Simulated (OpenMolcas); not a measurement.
**SiHOF (charge +1): single-point calculation**

System: SiHOF, charge +1, multiplicity 2.
Method: HF/STO-3G, UHF (OpenMolcas 26.06).

The geometry is that of the parent species in another charge or spin state. The geometry comes from this level: GFN2-xTB.

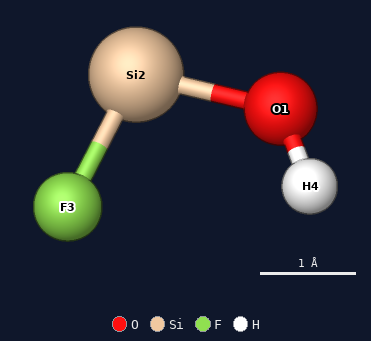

*The input geometry (ball-and-stick view, seen at a tilt; atoms are numbered from 1 in the order of the input).*

### The input
```
&GATEWAY
  BASLIB=$CurrDir
  COORD=struct.xyz
  BASIS=STO-3G
  GROUP=NoSym

&SEWARD

&SCF
  UHF
  CHARGE=1
  SPIN=2
  SCRAMBLE=0.25
  PRORBITALS=1 1
```

### File struct.xyz
```
4

O     -0.560720     0.735830    -0.178750
Si     0.270050     0.078240     1.029450
F      0.903200    -1.214360     0.226270
H     -0.612530     0.400300    -1.076970
```

Run as:
```bash
export MOLCAS_MEM=1860
pymolcas step1.inp > step1.log
```

### The program's output
```
--- Start Module: gateway ---

                                              &GATEWAY

                       available to each process: 1.9 GB of memory, 1 thread

 Basis Set     1 Label: O.STO-3G
 Basis set is read from library:.
 basistype.tbl is not found

 Basis Set     2 Label: SI.STO-3G
 Basis set is read from library:.
 basistype.tbl is not found

 Basis Set     3 Label: F.STO-3G
 Basis set is read from library:.
 basistype.tbl is not found

 Basis Set     4 Label: H.STO-3G
 Basis set is read from library:.
 basistype.tbl is not found

++    Symmetry information:
      ---------------------

                    Character Table for C1

                             E
                    a        1  x, y, xy, Rz, z, xz, Ry, yz, Rx, I
--

++    Basis set information:
      ----------------------

      Basis set label: O.STO-3G.........

      Electronic valence basis set:
      ------------------
      Associated Effective Charge   8.000000 au
      Associated Actual Charge      8.000000 au
      Nuclear Model: Point charge

      Shell  nPrim  nBasis  Cartesian Spherical Contaminant
         s       6       2        X
         p       3       1        X

      Basis set label: SI.STO-3G.........

      Electronic valence basis set:
      ------------------
      Associated Effective Charge  14.000000 au
      Associated Actual Charge     14.000000 au
      Nuclear Model: Point charge

      Shell  nPrim  nBasis  Cartesian Spherical Contaminant
         s       9       3        X
         p       6       2        X

      Basis set label: F.STO-3G.........

      Electronic valence basis set:
      ------------------
      Associated Effective Charge   9.000000 au
      Associated Actual Charge      9.000000 au
      Nuclear Model: Point charge

      Shell  nPrim  nBasis  Cartesian Spherical Contaminant
         s       6       2        X
         p       3       1        X

      Basis set label: H.STO-3G.........

      Electronic valence basis set:
      ------------------
      Associated Effective Charge   1.000000 au
      Associated Actual Charge      1.000000 au
      Nuclear Model: Point charge

      Shell  nPrim  nBasis  Cartesian Spherical Contaminant
         s       3       1        X
--

++    Molecular structure info:
      -------------------------

                    ************************************************
                    **** Cartesian Coordinates / bohr, angstrom ****
                    ************************************************

     Center  Label                x              y              z                     x              y              z
        1      O1              -1.059607       1.390517      -0.337789             -0.560720       0.735830      -0.178750
        2      SI2              0.510321       0.147852       1.945379              0.270050       0.078240       1.029450
        3      F3               1.706801      -2.294808       0.427588              0.903200      -1.214360       0.226270
        4      H4              -1.157514       0.756457      -2.035178             -0.612530       0.400300      -1.076970

                    ***************************************
                    *    InterNuclear Distances / bohr    *
                    ***************************************

               1 O1            2 SI2           3 F3            4 H4
    1 O1       0.000000
    2 SI2      3.036732        0.000000
    3 F3       4.671235        3.114778        0.000000
    4 H4       1.814594        4.358544        4.855897        0.000000

                    *******************************************
                    *    InterNuclear Distances / angstrom    *
                    *******************************************

               1 O1            2 SI2           3 F3            4 H4
    1 O1       0.000000
    2 SI2      1.606969        0.000000
    3 F3       2.471911        1.648269        0.000000
    4 H4       0.960242        2.306442        2.569630        0.000000
--

            Nuclear Potential Energy            102.22176118 au

--- Stop Module: gateway /rc=_RC_ALL_IS_WELL_ ---

--- Start Module: seward ---

                                              &SEWARD

                       available to each process: 1.9 GB of memory, 1 thread

               SEWARD will generate:
                  Multipole Moment integrals up to order  2
                  Kinetic Energy integrals
                  Nuclear Attraction integrals (point charge)
                  One-Electron Hamiltonian integrals
                  Velocity integrals
                  Orbital angular momentum around (  0.4469  -0.2572   0.8612 )
                  Velocity quadrupole around (  0.4469  -0.2572   0.8612 )
                  Two-Electron Repulsion integrals

                   Integrals are discarded if absolute value <: 1.00E-14
                   Integral cutoff threshold is set to       <: 1.00E-16

            Nuclear Potential Energy            102.22176118 au

      Basis set specifications :
      Symmetry species         a
      Basis functions           20

--- Stop Module: seward /rc=_RC_ALL_IS_WELL_ ---

--- Start Module: scf ---

                                                &SCF

                       available to each process: 1.9 GB of memory, 1 thread

++    Input section:
      --------------

      Header of the integral files:

      Cartesian coordinates in angstrom:
      -----------------------------------------------------
      No.  Label        X            Y            Z
      -----------------------------------------------------
       1   O1        -0.56072000   0.73583000  -0.17875000
       2   SI2        0.27005000   0.07824000   1.02945000
       3   F3         0.90320000  -1.21436000   0.22627000
       4   H4        -0.61253000   0.40030000  -1.07697000
      -----------------------------------------------------
      Nuclear repulsion energy =  102.22176118
--

++    Orbital specifications:
      -----------------------

      Symmetry species               1
                                     a
      Frozen orbitals                0
      Start temperature = 0.500
      End temperature   = 0.010
      Temperature Factor= 0.460
      Deleted orbitals               0
      Total number of orbitals      20
      Number of basis functions     20
--

      Molecular charge                           1.000

++    Optimization specifications:
      ----------------------------

      SCF Algorithm: Conventional USCF
      D(i)-D(i-1) density differences are used
      Number of density matrices in core                 5
      Maximum number of NDDO SCF iterations            400
      Maximum number of HF SCF iterations              400
      Threshold for SCF energy change             1.00E-09
      Threshold for density matrix                1.00E-04
      Threshold for Fock matrix                   1.50E-04
      Threshold for linear dependence             1.00E-09
      Threshold at which DIIS is turned on        1.50E-01
      Maximum depth in the DIIS procedure                5
      Maximum depth in the BFGS Hessian update          30
      Threshold at which QNR/C2DIIS is turned on  7.50E-02
      Threshold for Norm(delta) (QNR/C2DIIS)      1.00E-03
      All orbitals punched on: UHFORB
--

      Input vectors read from INPORB
      Orbital file label: *Guess orbitals
      Start orbitals are scrambled in order to introduce symmetry breaking

++ Convergence information
                               UHF SCF        iterations: Energy and convergence statistics

Iter     Tot. SCF        One-elec.       Two-elec.     Energy      Max Dij or  Max Fij      DNorm      TNorm      AccCon     Time
         Energy          Energy          Energy        Change      Delta Norm                                                in Sec.
   1  -453.851356415  -829.270188295   273.197070697   0.00E+00    1.55E-01*   9.80E+00*    8.74E+00   8.11E+01   None         0.
   2  -455.853425611  -833.194620264   275.119433469  -2.00E+00*   5.04E-01*   4.59E-01*    4.32E+00   8.12E+01   EDIIS        0.
   3  -457.290498708  -833.971780166   274.459520275  -1.44E+00*   3.49E-01*   1.81E-01*    3.64E+00   8.10E+01   EDIIS        0.
   4  -457.617169367  -834.066482639   274.227552088  -3.27E-01*   2.76E-01*   1.69E-01*    1.58E+00   8.10E+01   EDIIS        0.
   5  -457.779602954  -834.208596708   274.207232571  -1.62E-01*   2.39E-01*   9.50E-02*    1.45E+00   8.10E+01   EDIIS        0.
   6  -457.815099636  -833.910965616   273.874104797  -3.55E-02*   9.16E-02*   6.83E-02*    8.83E-01   8.10E+01   EDIIS        0.
   7  -457.824041013  -834.051047062   274.005244866  -8.94E-03*   6.46E-02*   5.58E-02*    4.18E-01   8.10E+01   EDIIS        0.

       Fermi aufbau procedure completed!
      nOcc(alpha)=   16
      nOcc(beta) =   15

   8  -457.826779116  -833.951820832   273.903280533  -2.74E-03*   2.86E-02*   1.31E-02*    2.12E-01   8.10E+01   c2DIIS       0.
   9  -457.827786580  -833.974824026   273.925276262  -1.01E-03*   4.60E-02*   5.63E-03*    1.04E-01   8.10E+01   QNRc2DIIS    0.
  10  -457.828356551  -833.952547311   273.902429576  -5.70E-04*   1.66E-01*   5.23E-03*    7.60E-02   8.10E+01   QNRc2DIIS    0.
  11  -457.829247809  -833.903442086   273.852433094  -8.91E-04*   1.68E-02*   2.21E-03*    2.69E-01   8.10E+01   QNRc2DIIS    0.
  12  -457.829329741  -833.896900449   273.845809525  -8.19E-05*   6.12E-02*   1.69E-03*    2.75E-02   8.10E+01   QNRc2DIIS    0.
  13  -457.829456302  -833.869493181   273.818275695  -1.27E-04*   9.55E-03*   7.40E-04*    9.68E-02   8.10E+01   QNRc2DIIS    0.
  14  -457.829465458  -833.865502797   273.814276156  -9.16E-06*   1.45E-02*   5.11E-04*    1.51E-02   8.10E+01   QNRc2DIIS    0.
  15  -457.829474468  -833.858973175   273.807737524  -9.01E-06*   2.40E-03*   2.11E-04*    2.37E-02   8.10E+01   QNRc2DIIS    0.
  16  -457.829475328  -833.858898953   273.807662442  -8.60E-07*   3.82E-03*   1.26E-04     3.83E-03   8.10E+01   QNRc2DIIS    0.
  17  -457.829476031  -833.858084836   273.806847622  -7.03E-07*   6.48E-04    4.79E-05     6.00E-03   8.10E+01   QNRc2DIIS    0.
  18  -457.829476085  -833.858087946   273.806850678  -5.41E-08*   7.38E-04    3.69E-05     1.05E-03   8.10E+01   QNRc2DIIS    0.
  19  -457.829476120  -833.858012615   273.806775311  -3.55E-08*   1.84E-04    1.64E-05     1.25E-03   8.10E+01   QNRc2DIIS    0.
  20  -457.829476124  -833.858026814   273.806789506  -4.21E-09*   2.51E-04    1.11E-05     3.10E-04   8.10E+01   QNRc2DIIS    0.
  21  -457.829476128  -833.858027007   273.806789695  -3.82E-09*   7.60E-05    4.66E-06     4.21E-04   8.10E+01   QNRc2DIIS    0.
  22  -457.829476129  -833.858013791   273.806776479  -5.44E-10    1.16E-04    4.13E-06     1.26E-04   8.10E+01   QNRc2DIIS    0.

       Convergence after  22 Iterations
--

 *****************************************************************************************************************************
 *                                             SCF/KS-DFT Program, Final results                                             *
 *                                                       Final Results                                                       *
 *****************************************************************************************************************************

::    Total SCF energy                               -457.8294761287
      One-electron energy                            -833.8580137914
      Two-electron energy                             273.8067764792
      Nuclear repulsion energy                        102.2217611835
      Kinetic energy (interpolated)                   451.5583321079
      Virial theorem                                    1.0138877828
      Total spin, S(S+1)                                0.7914186062
      Total spin, S                                     0.5204991946
      Max non-diagonal density matrix element           0.0000567467
      Max non-diagonal Fock matrix element              0.0000117383

      All orbitals with orbital energies smaller than  E(LUMO)+0.5 are printed

++    Molecular orbitals:
      -------------------

      Title: UHF orbitals (alpha)

      Molecular orbitals for symmetry species 1: a

          Orbital            1         2         3         4         5         6         7         8         9        10
          Energy          -68.4036  -26.2599  -20.5185   -6.3833   -4.4097   -4.4016   -4.3985   -1.8051   -1.5446   -0.9766
          Occ. No.          1.0000    1.0000    1.0000    1.0000    1.0000    1.0000    1.0000    1.0000    1.0000    1.0000

          Orbital           11        12        13        14        15        16        17        18        19
          Energy           -0.8844   -0.8219   -0.8063   -0.6857   -0.6758   -0.6590   -0.0937    0.1082    0.2424
          Occ. No.          1.0000    1.0000    1.0000    1.0000    1.0000    1.0000    0.0000    0.0000    0.0000

--

      All orbitals with orbital energies smaller than  E(LUMO)+0.5 are printed

++    Molecular orbitals:
      -------------------

      Title: UHF orbitals (beta)

      Molecular orbitals for symmetry species 1: a

          Orbital            1         2         3         4         5         6         7         8         9        10
          Energy          -68.3968  -26.2490  -20.5187   -6.3702   -4.3980   -4.3942   -4.3863   -1.7401   -1.5439   -0.9285
          Occ. No.          1.0000    1.0000    1.0000    1.0000    1.0000    1.0000    1.0000    1.0000    1.0000    1.0000

          Orbital           11        12        13        14        15        16        17        18        19
          Energy           -0.8211   -0.7868   -0.7281   -0.6797   -0.6682   -0.2129   -0.0521    0.1895    0.2814
          Occ. No.          1.0000    1.0000    1.0000    1.0000    1.0000    0.0000    0.0000    0.0000    0.0000

--

++    Molecular charges:
      ------------------

      Mulliken charges per centre and basis function type
      ---------------------------------------------------

                            O1                      SI2                     F3                      H4
                     alpha        beta       alpha        beta       alpha        beta       alpha        beta
      1s           1.9021      1.8945      2.8221      2.5223      1.9841      1.9877      0.3652      0.3330
      2px          0.8310      0.8676      1.2019      1.1964      0.9422      0.9394      0.0000      0.0000
      2pz          0.6141      0.6005      1.4528      1.1337      0.9479      0.6826      0.0000      0.0000
      2py          0.8549      0.8809      1.2067      1.1980      0.8749      0.7635      0.0000      0.0000
      Total        4.2020      4.2435      6.6835      6.0504      4.7492      4.3732      0.3652      0.3330
      Total              8.4455                 12.7339                  9.1224                  0.6982

      Charge           -0.4455                  1.2661                 -0.1224                  0.3018

      Total electronic charge=   31.000000

      Total            charge=    1.000000
--

++    Molecular orbitals:
      -------------------

      Title: Natural orbitals

      Molecular orbitals for symmetry species 1: a

          Orbital            1         2         3         4         5         6         7         8         9        10
          Energy          -68.4002  -26.2544  -20.5181   -6.3765   -4.3981   -4.3974   -4.3761   -1.7633   -1.1647   -0.8182
          Occ. No.          2.0000    2.0000    2.0000    2.0000    2.0000    2.0000    2.0000    2.0000    2.0000    2.0000

          Orbital           11        12        13        14        15        16        17        18        19        20
          Energy           -0.7900   -1.1378   -0.8900   -0.6755   -0.8068   -0.4508    0.1814   -0.0739    0.2342    0.4562
          Occ. No.          2.0000    2.0000    1.9998    1.9968    1.9826    1.0000    0.0174    0.0032    0.0002    0.0000

--

++    Molecular properties:
      ---------------------

      Charge (e):
                      =    1.0000
      Dipole Moment (debye):
      Origin of the operator (angstrom)=    0.2365   -0.1361    0.4557
                   X=  3.2257E-02               Y=  7.7905E-01               Z=  1.7947E+00           Total=  1.9568E+00
      Center of Charge (angstrom)
                     X=    0.24318001               Y=    0.02606960               Z=    0.82934937
      Quadrupole Moment (debye*angstrom):
      Origin of the operator (angstrom)=    0.2365   -0.1361    0.4557
                  XX= -1.6967E+01              XY=  2.0013E+00              XZ=  7.2777E-01              YY= -1.8410E+01
                  YZ=  7.2569E-01              ZZ= -1.1921E+01
      In traceless form (debye*angstrom)
                  XX= -1.8018E+00              XY=  3.0019E+00              XZ=  1.0917E+00              YY= -3.9653E+00
                  YZ=  1.0885E+00              ZZ=  5.7671E+00
--

--- Stop Module: scf /rc=_RC_ALL_IS_WELL_ ---

.##################.
.# Happy landing! #.
.##################.

    Timing: Wall=1.16 User=0.84 System=0.32
```

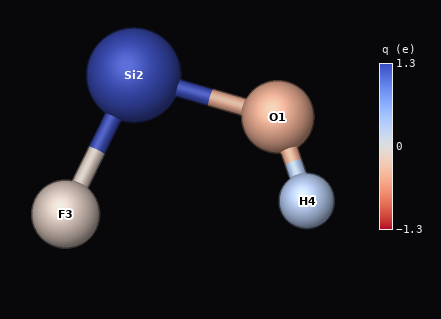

*Mulliken charges, as the colour of each atom (ball-and-stick view, seen at a tilt; atoms are numbered from 1 in the order of the input).*

By element: O −0.45, Si +1.27, F −0.12 and H +0.30 e.

### Key numbers

| quantity | value |
| --- | --- |
| outcome | converged |
| total energy | −457.829476 hartree |
| basis functions | 20 |
| ⟨S²⟩ | 0.791 |
| hardware | 1 thread of Intel Xeon (Granite Rapids), 64 GiB of memory available, shared host |
| wall time | 1.4 s |
| peak memory | 0.37 GiB |
